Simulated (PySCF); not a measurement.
**What a change does: NMR shielding calculation on C$_{5}$H$_{3}$F$_{3}$O$_{2}$**

System: C$_{5}$H$_{3}$F$_{3}$O$_{2}$.
Method of the first run: GIAO PBE0/STO-3G NMR shielding, non-relativistic, gas phase (PySCF 2.14.0).

The geometry comes from this level: GFN2-xTB. Text and figures count atoms from 1; the logs count them from 0 in places.

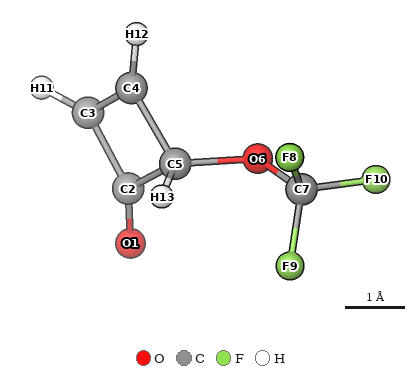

**Figure 1.** The structure as given in the input (ball-and-stick view, seen at a tilt; atoms are numbered from 1 in the order of the input).

**Input file, the first run**
```
{"job": {"kind": "nmr", "xc": "PBE0", "basis": "STO-3G", "pop": false, "scf": {"conv": 1e-07, "guess": "sap"}}, "charge": 0, "multiplicity": 1}
O      1.264266     2.294620    -0.285567
C      1.269461     1.121158    -0.102471
C      2.253746     0.022410    -0.054952
C      1.304550    -0.924023    -0.001904
C      0.144010     0.043008     0.072392
O     -0.782105    -0.035091    -1.019684
C     -2.058320    -0.121834    -0.698644
F     -2.345398    -1.201576     0.058306
F     -2.514742     0.924598     0.008263
F     -2.792610    -0.208859    -1.796203
H      3.327056     0.005874    -0.063917
H      1.310733    -1.997366    -0.021819
H     -0.385034     0.077568     1.027226
```

The first line tells a small driver script what to run in PySCF; the rest is the geometry in Å.

Command:
```bash
OMP_NUM_THREADS=1 python <driver script> task.json out
```

Hardware: 1 CPU thread, shared host.

**Output (the first run)**
```
final grid: 129384 points
cycle   1  E = -610.7812290715  dE =  1.603e+01  |g| = 4.792e+00  |ddm| = 1.096e+01
cycle   2  E = -490.0772337394  dE =  1.207e+02  |g| = 4.236e+00  |ddm| = 2.401e+01
cycle   3  E = -596.5973971811  dE = -1.065e+02  |g| = 4.781e+00  |ddm| = 2.428e+01
cycle   4  E = -608.1926809548  dE = -1.160e+01  |g| = 4.563e+00  |ddm| = 6.104e+00
cycle   5  E = -614.2207415159  dE = -6.028e+00  |g| = 4.240e+00  |ddm| = 3.800e+00
cycle   6  E = -607.2757223041  dE =  6.945e+00  |g| = 4.232e+00  |ddm| = 4.091e+00
cycle   7  E = -610.2624101841  dE = -2.987e+00  |g| = 5.074e+00  |ddm| = 1.792e+00
cycle   8  E = -611.8901252997  dE = -1.628e+00  |g| = 5.129e+00  |ddm| = 1.074e+00
cycle   9  E = -611.8016731412  dE =  8.845e-02  |g| = 5.140e+00  |ddm| = 5.121e-02
cycle  10  E = -609.9951056096  dE =  1.807e+00  |g| = 5.158e+00  |ddm| = 1.149e+00
cycle  11  E = -507.6222833455  dE =  1.024e+02  |g| = 7.233e+00  |ddm| = 2.462e+01
cycle  12  E = -603.6321535502  dE = -9.601e+01  |g| = 8.081e+00  |ddm| = 1.669e+01
cycle  13  E = -605.1089541599  dE = -1.477e+00  |g| = 5.237e+00  |ddm| = 1.184e+01
cycle  14  E = -629.5740838836  dE = -2.447e+01  |g| = 2.343e+00  |ddm| = 9.770e+00
cycle  15  E = -628.6886273050  dE =  8.855e-01  |g| = 2.385e+00  |ddm| = 7.200e+00
cycle  16  E = -632.8163765541  dE = -4.128e+00  |g| = 3.640e-01  |ddm| = 5.641e+00
cycle  17  E = -632.8189965669  dE = -2.620e-03  |g| = 3.535e-01  |ddm| = 7.896e-01
cycle  18  E = -632.8559322048  dE = -3.694e-02  |g| = 1.314e-01  |ddm| = 5.086e-01
cycle  19  E = -632.8607941155  dE = -4.862e-03  |g| = 6.376e-02  |ddm| = 1.491e-01
cycle  20  E = -632.8626046055  dE = -1.810e-03  |g| = 2.002e-02  |ddm| = 1.338e-01
cycle  21  E = -632.8626772834  dE = -7.268e-05  |g| = 1.344e-02  |ddm| = 3.567e-02
cycle  22  E = -632.8627280843  dE = -5.080e-05  |g| = 2.990e-03  |ddm| = 1.695e-02
cycle  23  E = -632.8627310599  dE = -2.976e-06  |g| = 3.235e-04  |ddm| = 4.734e-03
cycle  24  E = -632.8627310995  dE = -3.958e-08  |g| = 8.137e-05  |ddm| = 6.528e-04
converged SCF energy = -632.8627310995

GIAO shielding tensors (ppm)
atom      isotropic    diamagn.    paramagn.     s11        s22        s33       span
  0 O     -158.293     382.367    -540.660   -731.497   -178.169    434.786   1166.283
  1 C      111.249     260.498    -149.249     28.704    144.856    160.187    131.483
  2 C      108.992     262.302    -153.310     34.100    106.370    186.507    152.407
  3 C       99.985     256.942    -156.957     -3.331    102.872    200.414    203.744
  4 C      156.667     249.451     -92.784    122.242    168.246    179.513     57.272
  5 O      340.039     377.961     -37.922    329.839    339.370    350.908     21.069
  6 C      135.700     255.113    -119.413    130.583    137.936    138.580      7.997
  7 F      385.202     455.516     -70.314    372.902    388.816    393.888     20.986
  8 F      387.780     455.130     -67.350    371.693    392.690    398.958     27.265
  9 F      397.765     451.362     -53.596    366.155    407.518    419.623     53.468
 10 H       26.129      30.232      -4.103     24.186     25.357     28.845      4.659
 11 H       25.424      30.508      -5.084     23.192     25.805     27.274      4.082
 12 H       28.934      32.772      -3.838     25.056     29.710     32.035      6.980
```

For the second run the input was changed thus:
```diff
-"basis": "STO-3G"
-"pop": false
-"scf": {"conv": 1e-07
-"guess": "sap"}
+"basis": "pcSseg-1"
```

How does the second run compare with the first run?

The total energy of the second run is 5447.5 kcal/mol lower, which measures the change of settings and not a stability. The HOMO goes from −4.63 to −7.92 eV. The LUMO goes from 1.11 to −2.14 eV. The dipole moment goes from 2.51 to 4.26 D. Of all shieldings, the largest change is that of F10, by −148.7 ppm. The SCF takes 14 iterations against 24. The basis functions go from 53 to 185.

**Output (the second run)**
```
coarse grid: 12720 points
cycle   1  E = -641.1701506790  dE =  2.134e+00  |g| = 1.238e+00  |ddm| = 3.476e+00
cycle   2  E = -640.5611873654  dE =  6.090e-01  |g| = 2.214e+00  |ddm| = 2.798e+00
cycle   3  E = -641.4135539153  dE = -8.524e-01  |g| = 3.862e-01  |ddm| = 2.281e+00
cycle   4  E = -641.4412890697  dE = -2.774e-02  |g| = 8.887e-02  |ddm| = 3.402e-01
cycle   5  E = -641.4425812973  dE = -1.292e-03  |g| = 1.852e-02  |ddm| = 7.859e-02
cycle   6  E = -641.4426447822  dE = -6.348e-05  |g| = 6.917e-03  |ddm| = 1.917e-02
cycle   7  E = -641.4426547375  dE = -9.955e-06  |g| = 2.560e-03  |ddm| = 7.750e-03
final grid: 129384 points
cycle   8  E = -641.5438471158  dE = -2.085e-05  |g| = 1.639e-02  |ddm| = 2.921e-02
cycle   9  E = -641.5437083722  dE =  1.387e-04  |g| = 3.192e-02  |ddm| = 3.320e-02
cycle  10  E = -641.5438946410  dE = -1.863e-04  |g| = 2.958e-03  |ddm| = 2.428e-02
cycle  11  E = -641.5438961718  dE = -1.531e-06  |g| = 3.541e-04  |ddm| = 2.320e-03
cycle  12  E = -641.5438961866  dE = -1.476e-08  |g| = 2.419e-04  |ddm| = 4.465e-04
cycle  13  E = -641.5438961995  dE = -1.292e-08  |g| = 4.579e-05  |ddm| = 2.158e-04
cycle  14  E = -641.5438961999  dE = -4.127e-10  |g| = 1.487e-05  |ddm| = 5.045e-05
converged SCF energy = -641.5438961999

GIAO shielding tensors (ppm)
atom      isotropic    diamagn.    paramagn.     s11        s22        s33       span
  0 O     -251.758     397.254    -649.012   -758.161   -317.275    320.162   1078.323
  1 C        1.924     248.649    -246.725    -88.883     14.264     80.393    169.277
  2 C       31.755     257.320    -225.565    -66.485     31.936    129.814    196.299
  3 C       12.605     253.288    -240.682   -123.856      1.125    160.547    284.403
  4 C       94.114     246.821    -152.707     57.584    108.035    116.723     59.139
  5 O      205.496     399.080    -193.584    160.455    185.360    270.672    110.216
  6 C       56.864     236.447    -179.583     49.657     52.852     68.083     18.426
  7 F      243.460     473.538    -230.078    166.075    201.175    363.131    197.056
  8 F      244.029     472.982    -228.953    167.021    205.125    359.941    192.920
  9 F      249.048     467.044    -217.996    182.524    210.635    353.985    171.461
 10 H       25.080      30.653      -5.573     23.445     24.729     27.067      3.621
 11 H       22.984      30.631      -7.646     17.837     24.689     26.426      8.589
 12 H       26.117      31.145      -5.028     23.081     24.708     30.562      7.480
```

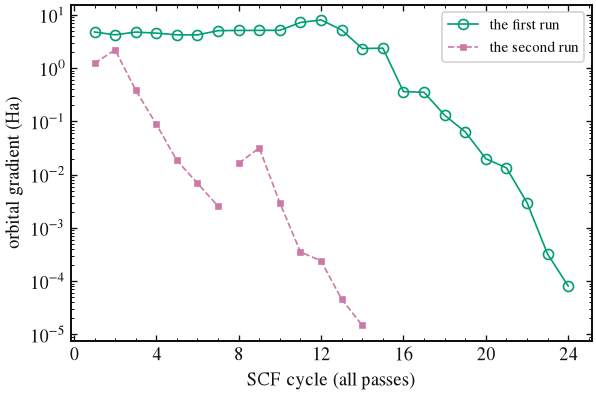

**Figure 2.** Convergence of the two runs: orbital gradient against the SCF cycle. A break in a curve parts two SCF passes (coarse and final grid). The first run takes 24 cycles in all, and the second run takes 14.

**The two runs side by side**

```csv
quantity,the first run,the second run
outcome,converged,converged
total energy (hartree),−632.862731,−641.543896
HOMO (eV),−4.63,−7.92
LUMO (eV),1.11,−2.14
dipole moment (D),2.51,4.26
shielding of O1 (ppm),−158.3,−251.8
shielding of C2 (ppm),111.2,1.9
shielding of C4 (ppm),100.0,12.6
shielding of O6 (ppm),340.0,205.5
shielding of F8 (ppm),385.2,243.5
shielding of F9 (ppm),387.8,244.0
shielding of F10 (ppm),397.8,249.0
SCF iterations,24,14
basis functions,53,185
wall time (shared host),5.2 s,16 s
```

Hardware for the timed runs behind this: one thread of AMD EPYC 9R45. The machines were shared with other jobs.
